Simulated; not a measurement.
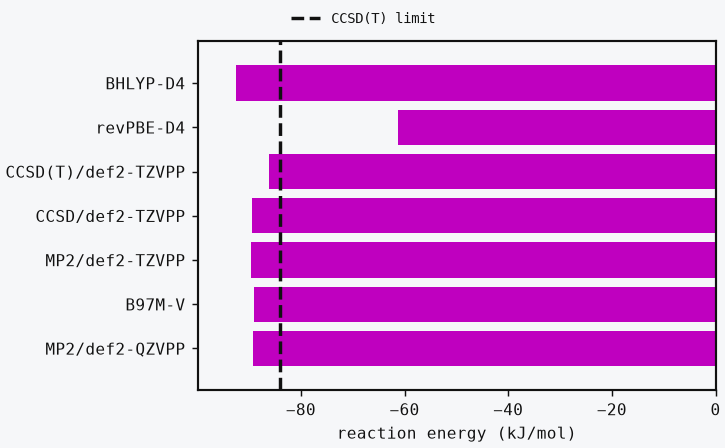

Electronic reaction energy of CH₆Cl₂GeSi ([CH3][Ge]([SiH3])([Cl])[Cl]) + GeNH₃O ([NH2][Ge][OH]) [singlet] → CH₄Cl₂Ge ([CH3][GeH]([Cl])[Cl]) + GeSiNH₅O ([NH2][Ge][O][SiH3]) [singlet] (SMILES in brackets) at several levels (functionals in def2-TZVPP unless a basis is named), isolated molecules at PBE0-D4 triple-zeta geometries, minima by their frequencies, no zero-point or thermal terms. The line is frozen-core CCSD(T) at the basis limit (MP2 extrapolated from triple and quadruple zeta, plus CCSD(T) less MP2 in a smaller set). The distance of CCSD(T)/def2-TZVPP, CCSD/def2-TZVPP, MP2/def2-TZVPP and MP2/def2-QZVPP to the limit includes basis error.

**What range do the values span, the line included?**

From −92.5 kJ/mol (BHLYP-D4) to −61.3 kJ/mol (revPBE-D4).

**What do zero-point energy and temperature add?**

Zero-point change −1.9 kJ/mol; at 298.15 K and 1 bar the CCSD(T) limit plus thermal terms gives an enthalpy of reaction of −87.7 and a free energy of −88.0 kJ/mol (harmonic PBE0-D4 modes, ideal gas).

Known limits of this run: no scalar relativity up to krypton; outer-core shells are correlated without core-valence functions, which makes the correlated values less sure; one conformer of each flexible molecule.
